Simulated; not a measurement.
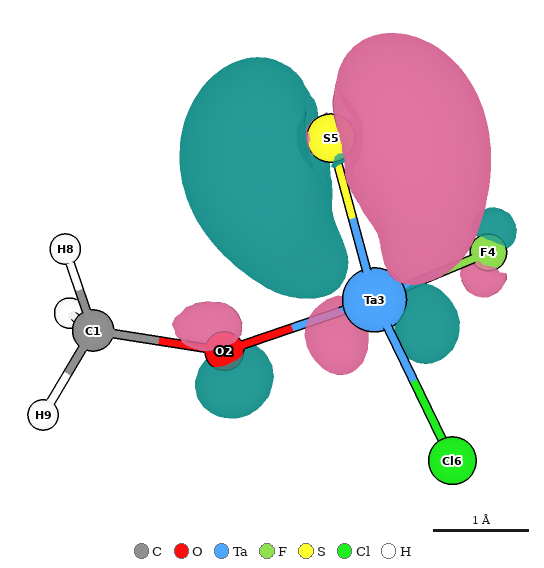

*CH₃ClFOSTa. The HOMO−1 at ±0.15 Å⁻³ᐟ² (teal and pink are the two phases), seen at a tilt.*

Geometry: PBE0-D4/def2-TZVP; core potentials replace the inner electrons of Ta.

All numbers below come from RKS PBE0-D4/def2-TZVPP.

The calculation's input:

```
crystal:
  periodic: [false, false, false]
  atoms:
    - {symbol: C, position_ang: [-0.811701, -0.741124, 1.199228]}
    - {symbol: O, position_ang: [0.083047, -0.592281, 0.122637]}
    - {symbol: Ta, position_ang: [0.766818, 0.543581, -1.164687]}
    - {symbol: F, position_ang: [0.423542, -0.171875, -2.856000]}
    - {symbol: S, position_ang: [-0.266968, 2.422975, -0.953193]}
    - {symbol: Cl, position_ang: [3.010909, 0.847500, -0.795321]}
    - {symbol: H, position_ang: [-1.503905, -1.555116, 0.976210]}
    - {symbol: H, position_ang: [-1.367812, 0.186359, 1.354222]}
    - {symbol: H, position_ang: [-0.245429, -0.986319, 2.099805]}
basis:
  gaussian: {orbitals: def2-TZVPP}
hamiltonian: {xc: pbe0, dispersion: d4}
output: {orbitals: {seedname: orbitals}}
```

Run with:

```sh
dft run in.yaml --threads 2 --pin off --events-out ev --progress --plain --max-ram 32768MiB --backend cuda --devices 0, --max-vram 18GiB
```

Question: Where does this orbital lie, and at what energy?

Answer: It lies mainly on S5 (about 70 %) and Ta3 (about 20 %). Its energy is −7.91 eV.

Timing: the PBE0-D4/def2-TZVPP single point behind this (9 atoms in its input) took 6 s (wall time) on one NVIDIA H100 GPU, with 2 threads of AMD EPYC 7R13. The host and GPU were shared with other jobs. The program was a development build.
